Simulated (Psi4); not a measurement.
**Geometry relaxation of C2F3N (part 1 of 2)**

C2F3N, computed with M06-2X/6-31G**, RKS (Psi4 1.11).

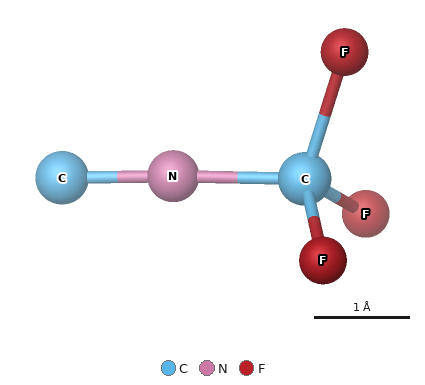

**Figure 1.** The structure as given in the input (ball-and-stick view, seen at a tilt).

Input file (run.py):
```python
import numpy as np
from ase.calculators.psi4 import Psi4
from ase.io import read
from ase.optimize import LBFGS

a = read('c2f3n.sdf')
calc = Psi4(atoms=a, method='m06-2x', basis='6-31G**', memory='1600MB', num_threads=1, charge=0, multiplicity=1, label='c2f3n')
a.calc = calc

opt = LBFGS(a)
done = opt.run(fmax=0.05, steps=40)
print('converged:', done)
for s, p in zip(a.symbols, a.positions):
    print(f'{s:2s} {p[0]:12.6f} {p[1]:12.6f} {p[2]:12.6f}')
```

File c2f3n.sdf:
```

     RDKit          3D

  6  5  0  0  0  0  0  0  0  0999 V2000
    0.9168   -1.7389    0.8632 C   0  0  0  0  0  0  0  0  0  0  0  0
    0.3520   -0.8133    0.3889 N   0  0  0  0  0  0  0  0  0  0  0  0
   -0.2503    0.3104   -0.2140 C   0  0  0  0  0  0  0  0  0  0  0  0
   -1.2657    0.0011   -0.8213 F   0  0  0  0  0  0  0  0  0  0  0  0
    0.6572    0.8525   -1.0710 F   0  0  0  0  0  0  0  0  0  0  0  0
   -0.5248    1.3165    0.8244 F   0  0  0  0  0  0  0  0  0  0  0  0
  2  1  3  0
  3  2  1  0
  4  3  1  0
  5  3  1  0
  6  3  1  0
M  CHG  2   1  -1   2   1
M  END
$$$$
```

Run on 1 thread of Intel Xeon (Granite Rapids), 12 GiB of memory available, shared host.

Command:
```bash
python run.py
```

The program's output:
```
gradient() will perform analytic gradient computation.

   => Loading Basis Set <=

    Name: 6-31G**
    Role: ORBITAL
    Keyword: BASIS

         ---------------------------------------------------------
                                   SCF
                              RKS Reference
                        1 Threads,   1525 MiB Core
         ---------------------------------------------------------

  ==> Geometry <==

    Molecular point group: c1
    Full point group: C1

    Geometry (in Angstrom), charge = 0, multiplicity = 1:

       Center              X                  Y                   Z               Mass
    ------------   -----------------  -----------------  -----------------  -----------------
         C            0.974693571781    -1.875990647164     0.962761595712    12.000000000000
         N            0.482252534484    -0.925406472199     0.474297746527    14.003074004430
         C           -0.109923711358     0.211313477231    -0.108262296145    12.000000000000
         F           -1.222373824008    -0.128261902849    -0.742328515695    18.998403162730
         F            0.726630992961     0.761548297799    -0.975381583490    18.998403162730
         F           -0.405925383253     1.100262528687     0.828392302588    18.998403162730

  Running in c1 symmetry.

  Rotational constants: A =      0.19098  B =      0.10720  C =      0.10714 [cm^-1]
  Rotational constants: A =   5725.30717  B =   3213.78827  C =   3211.89964 [MHz]
  Nuclear repulsion =  237.181326322148948

  Charge       = 0
  Multiplicity = 1
  Electrons    = 46
  Nalpha       = 23
  Nbeta        = 23

  ==> Algorithm <==

  SCF Algorithm Type is DF.
  DIIS enabled.
  MOM disabled.
  Fractional occupation disabled.
  Guess Type is SAD.
  Energy threshold   = 1.00e-08
  Density threshold  = 1.00e-08
  Integral threshold = 1.00e-12

  ==> Primary Basis <==

  Basis Set: 6-31G**
    Blend: 6-31G**
    Number of shells: 36
    Number of basis functions: 90
    Number of Cartesian functions: 90
    Spherical Harmonics?: false
    Max angular momentum: 2

  ==> DFT Potential <==

   => LibXC <=

    Version 7.1.2

   => Composite Functional: M06-2X <=

    Deriv               =              1
    GGA                 =           TRUE
    Meta                =           TRUE

    Exchange Hybrid     =           TRUE
    MP2 Hybrid          =          FALSE

   => Exchange Functionals <=

    1.0000   XC_HYB_MGGA_X_M06_2X

   => Exact (HF) Exchange <=

    0.5400               HF

   => Correlation Functionals <=

    1.0000   XC_MGGA_C_M06_2X

   => LibXC Density Thresholds  <==

    XC_MGGA_C_M06_2X:  1.00E-12
    XC_HYB_MGGA_X_M06_2X:  1.00E-15

   => Molecular Quadrature <=

    Radial Scheme          =       TREUTLER
    Pruning Scheme         =           NONE
    Nuclear Scheme         =       TREUTLER

    Blocking Scheme        =         OCTREE
    BS radius alpha        =              1
    Pruning alpha          =              1
    Radial Points          =             75
    Spherical Points       =            302
    Total Points           =         127693
    Total Blocks           =           1030
    Max Points             =            256
    Max Functions          =             88
    Weights Tolerance      =       1.00E-15

   => Loading Basis Set <=

    Name: (6-31G** AUX)
    Role: JKFIT
    Keyword: DF_BASIS_SCF

  ==> Integral Setup <==

  DFHelper Memory: AOs need 0.033 GiB; user supplied 0.396 GiB.
  SCF_SUBTYPE=INCORE selected. In-core MEM_DF algorithm will be used.
  Using in-core AOs.

  ==> MemDFJK: Density-Fitted J/K Matrices <==

    J tasked:                   Yes
    K tasked:                   Yes
    wK tasked:                   No
    Memory [MiB]:               405
    Algorithm:                 Core
    Schwarz Cutoff:           1E-12
    Mask sparsity (%):       0.6173
    Fitting Condition:        1E-10

   => Auxiliary Basis Set <=

  Basis Set: (6-31G** AUX)
    Blend: CC-PVDZ-JKFIT
    Number of shells: 144
    Number of basis functions: 486
    Number of Cartesian functions: 486
    Spherical Harmonics?: false
    Max angular momentum: 3

  Cached 100.0% of DFT collocation blocks in 0.722 [GiB].

  Minimum eigenvalue in the overlap matrix is 1.4260544972E-03.
  Reciprocal condition number of the overlap matrix is 2.2088832760E-04.
    Using symmetric orthogonalization.

  ==> Pre-Iterations <==

  SCF Guess: Superposition of Atomic Densities via on-the-fly atomic UHF (no occupation information).

   -------------------------
    Irrep   Nso     Nmo
   -------------------------
     A         90      90
   -------------------------
    Total      90      90
   -------------------------

  ==> Iterations <==

                           Total Energy        Delta E     RMS |[F,P]|

   @DF-RKS iter SAD:  -429.76055791843618   -4.29761e+02   0.00000e+00
   @DF-RKS iter   1:  -430.16819844437612   -4.07641e-01   6.21725e-03 DIIS/ADIIS
   @DF-RKS iter   2:  -430.17591626816528   -7.71782e-03   6.41132e-03 DIIS/ADIIS
   @DF-RKS iter   3:  -430.28515692930694   -1.09241e-01   4.93886e-04 DIIS/ADIIS
   @DF-RKS iter   4:  -430.28566581999189   -5.08891e-04   2.81690e-04 DIIS/ADIIS
   @DF-RKS iter   5:  -430.28587958265467   -2.13763e-04   1.00231e-04 DIIS/ADIIS
   @DF-RKS iter   6:  -430.28591561561933   -3.60330e-05   1.57535e-05 DIIS
   @DF-RKS iter   7:  -430.28591663865308   -1.02303e-06   2.78048e-06 DIIS
   @DF-RKS iter   8:  -430.28591667643491   -3.77818e-08   5.23064e-07 DIIS
   @DF-RKS iter   9:  -430.28591667781609   -1.38118e-09   5.84030e-08 DIIS
   @DF-RKS iter  10:  -430.28591667783229   -1.62004e-11   1.88819e-08 DIIS
   @DF-RKS iter  11:  -430.28591667783292   -6.25278e-13   1.15735e-08 DIIS
   @DF-RKS iter  12:  -430.28591667783343   -5.11591e-13   1.02745e-09 DIIS
  Energy and wave function converged.

  ==> Post-Iterations <==

   Electrons on quadrature grid:
      Ntotal   =   45.9999985626 ; deviation = -1.437e-06

    Orbital Energies [Eh]
    ---------------------

    Doubly Occupied:

       1A    -25.323279     2A    -25.323152     3A    -25.323123
       4A    -14.835361     5A    -10.886314     6A    -10.636118
       7A     -1.506215     8A     -1.407082     9A     -1.406874
      10A     -1.106973    11A     -0.892905    12A     -0.776150
      13A     -0.729817    14A     -0.729721    15A     -0.598291
      16A     -0.598074    17A     -0.570723    18A     -0.559784
      19A     -0.559628    20A     -0.534863    21A     -0.468613
      22A     -0.468516    23A     -0.408649

    Virtual:

      24A      0.028595    25A      0.028761    26A      0.237034
      27A      0.258237    28A      0.264349    29A      0.264681
      30A      0.359166    31A      0.484326    32A      0.499450
      33A      0.499490    34A      0.550992    35A      0.635626
      36A      0.635668    37A      0.655172    38A      0.868211
      39A      0.868308    40A      0.918082    41A      1.106062
      42A      1.106114    43A      1.166010    44A      1.199483
      45A      1.199661    46A      1.326907    47A      1.332632
      48A      1.368655    49A      1.368729    50A      1.382726
      51A      1.421558    52A      1.421959    53A      1.486799
      54A      1.487197    55A      1.508608    56A      1.675709
      57A      1.676041    58A      1.733108    59A      1.733366
      60A      1.859005    61A      1.885794    62A      1.886164
      63A      1.898412    64A      1.952718    65A      1.953252
      66A      2.018458    67A      2.018655    68A      2.055898
      69A      2.057687    70A      2.095353    71A      2.106831
      72A      2.297966    73A      2.299206    74A      2.353526
      75A      2.429903    76A      2.637127    77A      2.639147
      78A      2.669065    79A      2.947648    80A      2.948564
      81A      3.057481    82A      3.083628    83A      3.084852
      84A      3.269453    85A      3.888089    86A      4.112763
      87A      4.397509    88A      4.399591    89A      4.619876
      90A      5.646590

    Final Occupation by Irrep:
              A
    DOCC [    23 ]
    NA   [    23 ]
    NB   [    23 ]

  @DF-RKS Final Energy:  -430.28591667783343

   => Energetics <=

    Nuclear Repulsion Energy =            237.1813263221489478
    One-Electron Energy =               -1064.1354303195976172
    Two-Electron Energy =                 420.1767509711699518
    DFT Exchange-Correlation Energy =     -23.5085636515546845
    Empirical Dispersion Energy =           0.0000000000000000
    VV10 Nonlocal Energy =                  0.0000000000000000
    Total Energy =                       -430.2859166778334270

Computation Completed

Properties will be evaluated at   0.000000,   0.000000,   0.000000 [a0]

Properties computed using the SCF density matrix

 Multipole Moments:

 ------------------------------------------------------------------------------------
     Multipole            Electronic (a.u.)      Nuclear  (a.u.)        Total (a.u.)
 ------------------------------------------------------------------------------------

 L = 1.  Multiply by 2.5417464519 to convert [e a0] to [Debye]
 Dipole X            :         -1.0065293            0.8491919           -0.1573374
 Dipole Y            :          1.9348447           -1.6326629            0.3021818
 Dipole Z            :         -0.9922967            0.8375641           -0.1547326
 Magnitude           :                                                    0.3741805

 ------------------------------------------------------------------------------------

	total time  =          5 seconds =       0.08 minutes

         ------------------------------------------------------------
                                   SCF GRAD
         ------------------------------------------------------------

  ==> Geometry <==

    Molecular point group: c1
    Full point group: C1

    Geometry (in Angstrom), charge = 0, multiplicity = 1:

       Center              X                  Y                   Z               Mass
    ------------   -----------------  -----------------  -----------------  -----------------
         C            0.974693571781    -1.875990647164     0.962761595712    12.000000000000
         N            0.482252534484    -0.925406472199     0.474297746527    14.003074004430
         C           -0.109923711358     0.211313477231    -0.108262296145    12.000000000000
         F           -1.222373824008    -0.128261902849    -0.742328515695    18.998403162730
         F            0.726630992961     0.761548297799    -0.975381583490    18.998403162730
         F           -0.405925383253     1.100262528687     0.828392302588    18.998403162730

  Nuclear repulsion =  237.181326322148948

  ==> Basis Set <==

  Basis Set: 6-31G**
    Blend: 6-31G**
    Number of shells: 36
    Number of basis functions: 90
    Number of Cartesian functions: 90
    Spherical Harmonics?: false
    Max angular momentum: 2

  ==> DFJKGrad: Density-Fitted SCF Gradients <==

    Gradient:                    1
    J tasked:                  Yes
    K tasked:                  Yes
    wK tasked:                  No
    Integrals threads:           1
    Memory [MiB]:             1144
    Schwarz Cutoff:          1E-12
    Fitting Condition:       1E-10

   => Auxiliary Basis Set <=

  Basis Set: (6-31G** AUX)
    Blend: CC-PVDZ-JKFIT
    Number of shells: 144
    Number of basis functions: 486
    Number of Cartesian functions: 486
    Spherical Harmonics?: false
    Max angular momentum: 3

  ==> DFT Potential <==

   => LibXC <=

    Version 7.1.2

   => Composite Functional: M06-2X <=

    Deriv               =              1
    GGA                 =           TRUE
    Meta                =           TRUE

    Exchange Hybrid     =           TRUE
    MP2 Hybrid          =          FALSE

   => Exchange Functionals <=

    1.0000   XC_HYB_MGGA_X_M06_2X

   => Exact (HF) Exchange <=

    0.5400               HF

   => Correlation Functionals <=

    1.0000   XC_MGGA_C_M06_2X

   => LibXC Density Thresholds  <==

    XC_MGGA_C_M06_2X:  1.00E-12
    XC_HYB_MGGA_X_M06_2X:  1.00E-15

   => Molecular Quadrature <=

    Radial Scheme          =       TREUTLER
    Pruning Scheme         =           NONE
    Nuclear Scheme         =       TREUTLER

    Blocking Scheme        =         OCTREE
    BS radius alpha        =              1
    Pruning alpha          =              1
    Radial Points          =             75
    Spherical Points       =            302
    Total Points           =         127693
    Total Blocks           =           1030
    Max Points             =            256
    Max Functions          =             88
    Weights Tolerance      =       1.00E-15

  -Total Gradient:
     Atom            X                  Y                   Z
    ------   -----------------  -----------------  -----------------
       1       -0.000242574659     0.000393176443    -0.000185940749
       2        0.000540583212    -0.000134702081    -0.000052108787
       3        0.000056315034    -0.000203625733     0.000143939288
       4        0.000407879462     0.000697660542     0.000193874228
       5       -0.000342528712    -0.000600959797     0.000383036286
       6       -0.000488924150    -0.000079046088    -0.000323158447

	total time  =          1 seconds =       0.02 minutes
```

The Psi4 run behind this (6 atoms in its input) took 94 s of wall time on one thread of Intel Xeon 6975P-C (Granite Rapids). The machine was shared, so the time is rough.
